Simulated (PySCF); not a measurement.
**C8H12OSi: density, localisation and related maps**

```xyz
22

C     3.6593    0.6828    0.9822
O     2.2744    0.4728    0.9731
C     1.7330    0.3983   -0.3311
C     0.2622    0.2089   -0.2300
C    -0.8232    0.8238   -0.6971
C    -1.7927   -0.1260   -0.0285
Si   -3.1129    0.5510    1.1314
C    -2.0339   -1.3818   -0.8366
C    -0.9591   -2.0107   -0.3726
C    -0.5152   -0.8640    0.4995
H     4.1932   -0.1312    0.4740
H     3.9604    0.7172    2.0274
H     3.9224    1.6310    0.4953
H     2.1843   -0.4532   -0.8727
H     1.9581    1.3195   -0.8930
H    -0.9959    1.6578   -1.3514
H    -4.1694    1.1713    0.3265
H    -3.6630   -0.5614    1.9081
H    -2.4950    1.5437    2.0099
H    -2.7997   -1.6158   -1.5520
H    -0.5080   -2.9709   -0.5432
H    -0.2899   -1.0434    1.5439
```

Geometry: GFN2-xTB.

Method: PBE0/pcSseg-1, SCF density, gas phase, non-relativistic in PySCF 2.14.0.

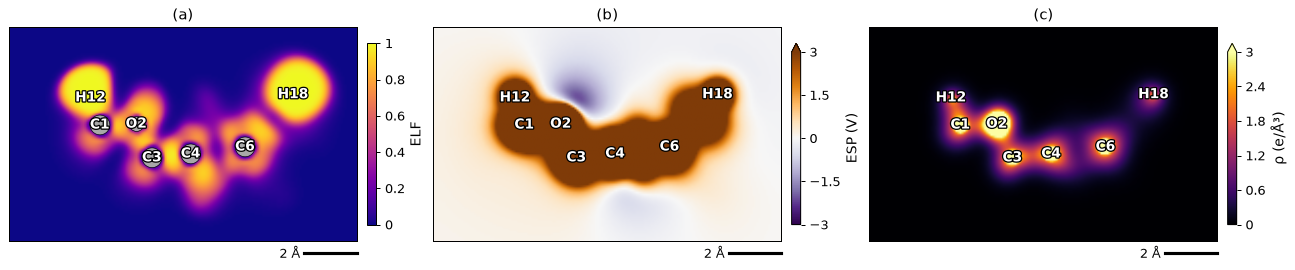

Figure 1. (a) electron localisation function; (b) electrostatic potential; (c) electron density on the plane of atoms C1, O2 and C3. Grey discs cover the atomic cores in the ELF map.

> Read the bonding off the picture.

- The plane passes through C, O and H nuclei.
- C–O (1.40 Å): ρ at the midpoint is about 2.1 e/Å³, with its minimum of 1.8 e/Å³ about 0.5 Å from C; the ELF peaks at about 0.90 between the atoms; a polar covalent bond.
- C–H (1.09 Å): ρ at the midpoint is about 2 e/Å³; the ELF climbs to about 1 towards the hydrogen, as it does in any bond to H; a covalent bond by its length.
- C–C (1.49 Å): ρ at the midpoint is about 1.8 e/Å³; the ELF peaks at about 0.95 between the atoms: a covalent bond.
- The ELF also peaks beside O2, away from the bonds: lone-pair regions.
- In this plane, outside the dense part of the molecule, the potential is most negative (−2.1 V) near O2.

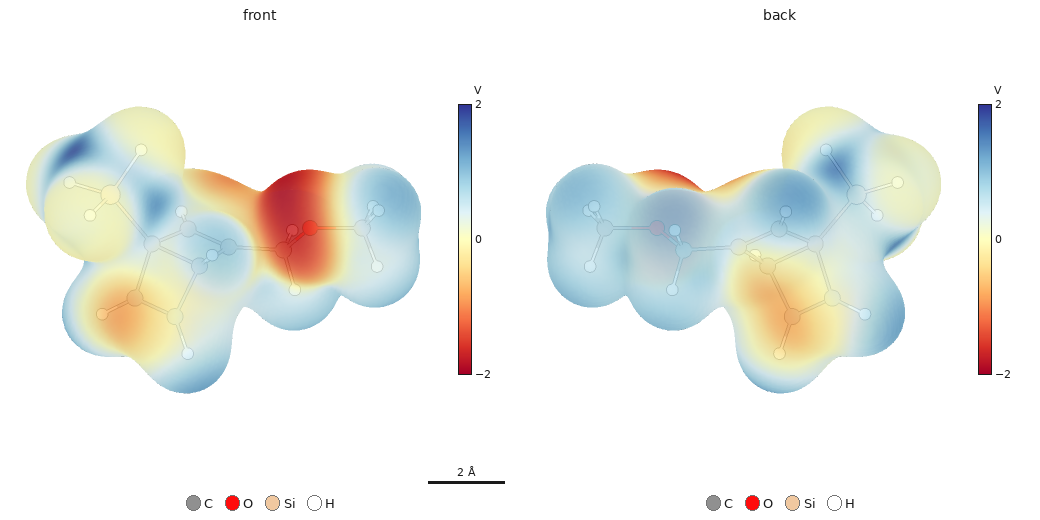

Figure 2. The electrostatic potential painted on the density surface at 0.004 e/bohr³, seen from the front and from behind; the colour scale runs from red (negative) to blue (positive).

> Describe the electrostatic potential map.

The most negative region (about −1.8 V) lies over O2, the most positive (about +1.4 V) over Si7. O2 is a likely acceptor of a hydrogen bond.

Time and hardware: the PBE0/pcSseg-1 NMR shielding run behind this (22 atoms in its input) took 66 s on one thread of Arm Neoverse V2, with a peak memory of 1 GiB. The host was shared with other jobs.
